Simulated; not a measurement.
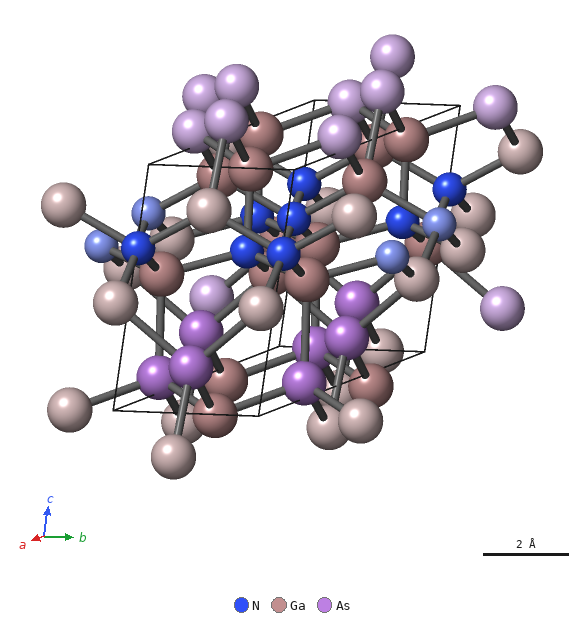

Figure 1. The structure (ball-and-stick view of the cell 2 times as large as that of the calculation, set on its symmetry axes, seen slightly off an axis; neighbours outside the cell are drawn fainter).

# Run report: Ga2AsN, single-point calculation (part 1 of 2)

System: Ga2AsN (8 atoms in the cell).
Method: DFT, HSE06, plane waves, PAW, no spin polarisation (unnamed code).

The structure was built on a prototype by a generator; it need not be a known phase. The geometry comes from this level: r2SCAN. Figures and captions count atoms from 1; the log counts them from 0 in places.

The program's output
```
Warning: output.stress: scf.convergence.dr2_threshold = 1e-7 eV (the SCF's general default) is looser than the 8e-10 eV advised for a printed stress (1e-10 eV for each atom of the cell: 8). What an SCF threshold leaves in a stress goes as its square root, and in the free energy as the threshold itself, and one threshold admits the most on a small cell: of the crystals measured, under no hybrid functional and no lock of the moments, on runs that ended without the residual-converged pass, on stresses that held no estimate of that error, the worst erred by over 100 MPa in a component at 1e-7 eV an atom and by under 5 at 1e-10. Set scf.convergence.dr2_threshold to 8e-10 eV or tighter. The threshold is an SCF's pass mark: one that does not reach it within its budget of iterations ends unconverged, or closes short of it on a stop that the run arms, and scf.convergence.dr2_threshold's page says what that costs each kind of run
Warning: output.stress: scf.exx.energy_threshold = 1e-6 eV is looser than the 8e-8 eV advised for a stress under a hybrid functional (1e-8 eV for each atom of the cell: 8). Every SCF of the exchange loop can meet its threshold on dr2 while the loop round them stops early: no threshold on dr2 bounds what that leaves in the stress. Set scf.exx.energy_threshold to 8e-8 eV or tighter. The threshold is the loop's pass mark: a loop that does not reach it within its budget of cycles ends unconverged, and scf.exx.energy_threshold's page has the law
scf.n_extra_bands = 6 over 46 filled bands (N_el = 92.0): the run solves 52 bands
Engine: dft, x86_64-unknown-linux-gnu
Pseudopotentials: kind: paw
Pseudopotential: N, paw, valence charge 5, recommended cutoff 420 eV (normal), N.paw
Pseudopotential: Ga, paw, valence charge 13, recommended cutoff 420 eV (normal), Ga.paw
Pseudopotential: As, paw, valence charge 15, recommended cutoff 420 eV (normal), As.paw
Functional definition: HSE06
  parameter a = 0.25
  parameter omega = 0.11/bohr
  exchange = pbe_x - a*pbe_x_sr(omega) + a*exact_x_sr(omega)
  correlation = pbe_c
Crystal: 8 atoms, lattice volume = 131.752 Å³
Basis set: ecut = 420 eV, 2559 PW (Γ), exchange–correlation on 96×96×90 points (8 copies of the dense FFT grid, shifted against one another)
Bands: 52, of which v1, the nominal top of the filled ones, is band 46 counted from 1 (45 counted from 0)
Symmetry: 2 space group operations
Space group: Cm (ITA 8), of the structure as read, at distance tolerance 5.1e-5 Å
k-points: 24 of 64 (time reversal used)
Non-local potential: N, projectors of the file, l = 0: 2, l = 1: 2, l = 2: 1
Non-local potential: Ga, projectors of the file, l = 0: 2, l = 1: 2, l = 2: 3, l = 3: 1
Non-local potential: As, projectors of the file, l = 0: 2, l = 1: 2, l = 2: 3, l = 3: 1
PAW form: soft (Blöchl's): semilocal exchange-correlation on the pseudo side does not see the compensation charge
PAW frozen core: N, regenerated for the run's functional, and the local potential with it (the file was generated under x = pbe(κ = 0.804, μ = 0.2195149727645171), c = pbe(β = 0.06672455060314922))
PAW frozen core: Ga, regenerated for the run's functional, and the local potential with it (the file was generated under x = pbe(κ = 0.804, μ = 0.2195149727645171), c = pbe(β = 0.06672455060314922))
PAW frozen core: As, regenerated for the run's functional, and the local potential with it (the file was generated under x = pbe(κ = 0.804, μ = 0.2195149727645171), c = pbe(β = 0.06672455060314922))
PAW one-centre angular grid: N, 110 points (default); XC on 64 Gauss nodes
PAW one-centre angular grid: Ga, 590 points (default); XC on 64 Gauss nodes
PAW one-centre angular grid: As, 590 points (default); XC on 64 Gauss nodes
Initial density: superposition of atomic densities (neutral atoms: chi_scale 0, normalization atom), corrected by the library's trained network
Initial wavefunctions: pseudopotential atomic-orbital guess
Functional: x = pbe(κ = 0.804, μ = 0.2195149727645171), c = pbe(β = 0.06672455060314922), warm-up for x = pbe(κ = 0.804, μ = 0.2195149727645171) + 0.25 (exact − pbe) at short range (hse, ω = 0.20786987370883472 Å⁻¹), c = pbe(β = 0.06672455060314922); HSE06 as pw.x's `hse` composes it (authors' and Libxc's form: `xc: wpbeh`)
SCF iter   1: F=—  HF=-25612.854180 eV  |F-HF|=—  |Δ(HF+E_count)|=         —  Δρ=3.69e-3  dr2=3.67e-2  ethr=1.77e-3  ⟨swp⟩=6.1  Hψ=5095  notcnv=0
preconditioner: auto → Kerker (q_TF=auto, 2.570 Å⁻¹)  [metal: Δε(μ)=0.050 eV  Ē_g=14.131 eV  σ=0.020 eV  W_gap=0.48  n_scr=38 (ndim 8)  ℏωp=27.5 eV  f_vac=0.031  D(μ)=0.98/eV (n_scr^D=6)]
SCF iter   2: F=—  HF=-25612.849825 eV  |F-HF|=—  |Δ(HF+E_count)|=   4.36e-3  Δρ=1.91e-3  dr2=1.31e-2  ethr=3.99e-5  ⟨swp⟩=4.9  Hψ=2874  notcnv=0  defer=36
preconditioner: auto → none  [insulator: Δε(μ)=0.057 eV  Ē_g=14.118 eV  σ=0.020 eV  W_gap=0.54  n_scr=38 (ndim 8)  ℏωp=27.5 eV  f_vac=0.031  D(μ)=0.91/eV (n_scr^D=2)]
SCF iter   3: F=—  HF=-25612.847406 eV  |F-HF|=—  |Δ(HF+E_count)|=   2.42e-3  Δρ=1.04e-3  dr2=2.51e-3  ethr=1.42e-5  ⟨swp⟩=5.9  Hψ=3314  notcnv=0  defer=7
iter 4 solved again at ethr=1.85e-7 eV; its pass at ethr=2.73e-6 eV (dr2=1.70e-4 eV) is discarded
SCF iter   4: F=—  HF=-25612.846744 eV  |F-HF|=—  |Δ(HF+E_count)|=   6.62e-4  Δρ=3.73e-4  dr2=1.76e-4  ethr=1.85e-7  ⟨swp⟩=4.1  Hψ=6168  notcnv=0  defer=1
SCF iter   5: F=—  HF=-25612.846751 eV  |F-HF|=—  |Δ(HF+E_count)|=   7.41e-6  Δρ=1.47e-4  dr2=4.32e-5  ethr=1.85e-7  ⟨swp⟩=3.5  Hψ=2914  notcnv=0
SCF iter   6: F=—  HF=-25612.846754 eV  |F-HF|=—  |Δ(HF+E_count)|=   2.45e-6  Δρ=9.91e-5  dr2=1.95e-5  ethr=4.69e-8  ⟨swp⟩=4.0  Hψ=2856  notcnv=0
SCF iter   7: F=—  HF=-25612.846751 eV  |F-HF|=—  |Δ(HF+E_count)|=   2.70e-6  Δρ=2.64e-5  dr2=1.28e-6  ethr=2.12e-8  ⟨swp⟩=3.3  Hψ=2614  notcnv=0
SCF iter   8: F=—  HF=-25612.846751 eV  |F-HF|=—  |Δ(HF+E_count)|=   6.05e-8  Δρ=1.11e-5  dr2=9.66e-8  ethr=1.39e-9  ⟨swp⟩=4.0  Hψ=2870  notcnv=0
SCF iter   9: F=—  HF=-25612.846751 eV  |F-HF|=—  |Δ(HF+E_count)|=   8.42e-8  Δρ=4.37e-6  dr2=2.19e-8  ethr=1.05e-10  ⟨swp⟩=4.0  Hψ=3251  notcnv=0
SCF iter  10: F=—  HF=-25612.846751 eV  |F-HF|=—  |Δ(HF+E_count)|=   1.49e-8  Δρ=1.74e-6  dr2=6.70e-9  ethr=2.38e-11  ⟨swp⟩=3.7  Hψ=3029  notcnv=0
SCF iter  11: F=-25612.846751 eV  HF=-25612.846751 eV  |F-HF|=3.42e-10  |Δ(HF+E_count)|=  1.67e-10  Δρ=8.50e-7  dr2=8.48e-10  ethr=7.28e-12  ⟨swp⟩=3.3  Hψ=2666  notcnv=0
SCF 1 converged in 11 iterations: F = -25612.846751 eV  dr2 = 8.48e-10
  greatest PAW one-centre occupation: 0.999 electrons in one spin orbital (limit 2), on the As atom at site 5 (counted from 0), in its partial waves of l = 2
Initial density: handed on by an earlier stage of this run
Initial wavefunctions: those handed on with the density
Functional: x = pbe(κ = 0.804, μ = 0.2195149727645171) + 0.25 (exact − pbe) at short range (hse, ω = 0.20786987370883472 Å⁻¹), c = pbe(β = 0.06672455060314922); HSE06 as pw.x's `hse` composes it (authors' and Libxc's form: `xc: wpbeh`)
Exchange kernel: α = 0.2500, screened, ω = 0.2079 Å⁻¹, Wigner–Seitz truncation, v(0) = 1038.4588 eV·Å³, q-mesh 4×4×4, nearest image of the exchange supercell L = 14.43 Å, pair-density grid 32×32×27, without the augmentation charges, whose exchange is taken in its separable form by FFT convolution over the k-point mesh (sized by the pseudopotential files, 25×40×40 at the most), smooth part of the exact exchange by density-matrix convolution
Frozen-core exchange: fock
iter 1 solved again at ethr=6.39e-5 eV; its pass at ethr=1.00e-1 eV (dr2=5.87e-2 eV) is discarded
SCF iter   1: F=—  HF=-25617.071567 eV  |F-HF|=—  |Δ(HF+E_count)|=         —  Δρ=1.52e-2  dr2=1.18e-1  ethr=6.39e-5  ⟨swp⟩=5.0  Hψ=7441  notcnv=0
eigensolver tolerance schedule calibrated: the retry pair's looser diagonalisation under-reported the residual by θ = 0.48 (0.15/decade); ethr = c·dr2/N_el runs at the constant in force after the calibration composes with the one it found (an armed cap, an earlier calibration), c = 4.4e-2
preconditioner: auto → none  [insulator: Δε(μ)=0.075 eV  Ē_g=16.910 eV  σ=0.020 eV  W_gap=0.68  n_scr=38 (ndim 8)  ℏωp=27.5 eV  f_vac=0.032  D(μ)=0.68/eV (n_scr^D=0)]
SCF iter   2: F=—  HF=-25617.039144 eV  |F-HF|=—  |Δ(HF+E_count)|=   3.24e-2  Δρ=4.55e-3  dr2=1.29e-2  ethr=5.45e-5  ⟨swp⟩=4.1  Hψ=4344  notcnv=0
SCF iter   3: F=—  HF=-25617.039359 eV  |F-HF|=—  |Δ(HF+E_count)|=   2.15e-4  Δρ=2.79e-3  dr2=3.78e-3  ethr=5.49e-6  ⟨swp⟩=4.0  Hψ=3633  notcnv=0
SCF iter   4: F=—  HF=-25617.040692 eV  |F-HF|=—  |Δ(HF+E_count)|=   1.33e-3  Δρ=1.31e-3  dr2=3.04e-3  ethr=1.67e-6  ⟨swp⟩=4.0  Hψ=3738  notcnv=0
SCF iter   5: F=—  HF=-25617.039737 eV  |F-HF|=—  |Δ(HF+E_count)|=   9.55e-4  Δρ=1.28e-4  dr2=4.22e-5  ethr=1.42e-6  ⟨swp⟩=4.1  Hψ=3118  notcnv=0
SCF iter   6: F=-25617.039728 eV  HF=-25617.039729 eV  |F-HF|=1.31e-6  |Δ(HF+E_count)|=   7.95e-6  Δρ=4.73e-5  dr2=2.48e-6  ethr=1.94e-8  ⟨swp⟩=4.0  Hψ=3519  notcnv=0
SCF 2 stopped early in 6 iterations: F = -25617.039728 eV  dr2 = 2.48e-6
  Residual-converged pass: ⟨swp⟩=4.0  Hψ=3701  notcnv=0  max |occ|·‖R‖ = 6.5e-6 eV (tolerance 6.7e-6 eV)  dr2=2.51e-6  dr2_onsite=4.56e-7  max |Δocc| = 4.1e-10
hybrid outer 1: dexx = +4.613e-2 eV, tail = 1.94e-4 eV
Exchange kernel: α = 0.2500, screened, ω = 0.2079 Å⁻¹, Wigner–Seitz truncation, v(0) = 1038.4588 eV·Å³, q-mesh 4×4×4, nearest image of the exchange supercell L = 14.43 Å, pair-density grid 32×32×27, without the augmentation charges, whose exchange is taken in its separable form by FFT convolution over the k-point mesh (sized by the pseudopotential files, 25×40×40 at the most), smooth part of the exact exchange by density-matrix convolution
Frozen-core exchange: fock
SCF iter   1: F=—  HF=-25617.039155 eV  |F-HF|=—  |Δ(HF+E_count)|=         —  Δρ=8.41e-5  dr2=9.80e-6  ethr=1.06e-6  ⟨swp⟩=6.8  Hψ=2940  notcnv=0
preconditioner: auto → none  [insulator: Δε(μ)=0.075 eV  Ē_g=16.745 eV  σ=0.020 eV  W_gap=0.68  n_scr=38 (ndim 8)  ℏωp=27.5 eV  f_vac=0.033  D(μ)=0.67/eV (n_scr^D=0)]
SCF iter   2: F=—  HF=-25617.039161 eV  |F-HF|=—  |Δ(HF+E_count)|=   5.24e-6  Δρ=4.92e-5  dr2=2.79e-6  ethr=9.79e-9  ⟨swp⟩=4.0  Hψ=4044  notcnv=0
SCF iter   3: F=—  HF=-25617.039160 eV  |F-HF|=—  |Δ(HF+E_count)|=   4.01e-7  Δρ=1.65e-5  dr2=3.06e-7  ethr=2.94e-9  ⟨swp⟩=4.2  Hψ=2802  notcnv=0  defer=6
SCF iter   4: F=—  HF=-25617.039160 eV  |F-HF|=—  |Δ(HF+E_count)|=   2.55e-8  Δρ=5.16e-6  dr2=4.10e-8  ethr=3.13e-10  ⟨swp⟩=4.7  Hψ=2975  notcnv=0  defer=10
SCF iter   5: F=—  HF=-25617.039160 eV  |F-HF|=—  |Δ(HF+E_count)|=   3.78e-9  Δρ=3.28e-6  dr2=1.91e-8  ethr=4.22e-11  ⟨swp⟩=4.8  Hψ=3483  notcnv=0  defer=7
SCF iter   6: F=—  HF=-25617.039160 eV  |F-HF|=—  |Δ(HF+E_count)|=   5.78e-9  Δρ=1.30e-6  dr2=2.07e-9  ethr=2.00e-11  ⟨swp⟩=4.4  Hψ=2759  notcnv=0  defer=14
SCF iter   7: F=-25617.039160 eV  HF=-25617.039160 eV  |F-HF|=5.09e-11  |Δ(HF+E_count)|=  4.55e-10  Δρ=3.32e-7  dr2=1.04e-10  ethr=2.16e-12  ⟨swp⟩=4.5  Hψ=3138  notcnv=0  defer=18
SCF 3 converged in 7 iterations: F = -25617.039160 eV  dr2 = 1.04e-10
  Residual-converged pass: ⟨swp⟩=4.0  Hψ=3537  notcnv=0  max |occ|·‖R‖ = 2.7e-7 eV (tolerance 2.7e-7 eV)  dr2=1.06e-10  dr2_onsite=1.67e-11  max |Δocc| = 1.2e-13
hybrid outer 2: dexx = +4.748e-6 eV, tail = 1.04e-7 eV, Δε = 2.60e-3 eV (about 7.56e-5 eV left of the loop's levels), ΔF = 4.53e-3 eV/Å (tail 9.37e-4)
Exchange kernel: α = 0.2500, screened, ω = 0.2079 Å⁻¹, Wigner–Seitz truncation, v(0) = 1038.4588 eV·Å³, q-mesh 4×4×4, nearest image of the exchange supercell L = 14.43 Å, pair-density grid 32×32×27, without the augmentation charges, whose exchange is taken in its separable form by FFT convolution over the k-point mesh (sized by the pseudopotential files, 25×40×40 at the most), smooth part of the exact exchange by density-matrix convolution
Frozen-core exchange: fock
SCF iter   1: F=—  HF=-25617.039160 eV  |F-HF|=—  |Δ(HF+E_count)|=         —  Δρ=3.34e-6  dr2=9.20e-9  ethr=5.66e-10  ⟨swp⟩=7.8  Hψ=3145  notcnv=0
SCF iter   2: F=-25617.039160 eV  HF=-25617.039160 eV  |F-HF|=5.60e-10  |Δ(HF+E_count)|=   1.20e-9  Δρ=1.54e-6  dr2=1.65e-9  ethr=9.21e-12  ⟨swp⟩=4.3  Hψ=3960  notcnv=0  defer=1
SCF 4 converged in 2 iterations: F = -25617.039160 eV  dr2 = 1.65e-9
  Residual-converged pass: ⟨swp⟩=3.0  Hψ=3030  notcnv=0  max |occ|·‖R‖ = 2.4e-7 eV (tolerance 2.7e-7 eV)  dr2=1.67e-9  dr2_onsite=7.10e-10  max |Δocc| = 3.9e-13
```

Time and hardware: the HSE06 single point behind this (8 atoms in its input) needed 3.7 min of wall time on 4 threads of Intel Xeon 6975P-C (Granite Rapids), with a peak memory of 3.5 GiB. The command was `dft run input.yaml --threads 4 --pin off --max-ram 6451MiB --backend cpu --events-out ev --progress --plain --runs-dir out`. The host was shared with other jobs. The unnamed code was a development build.
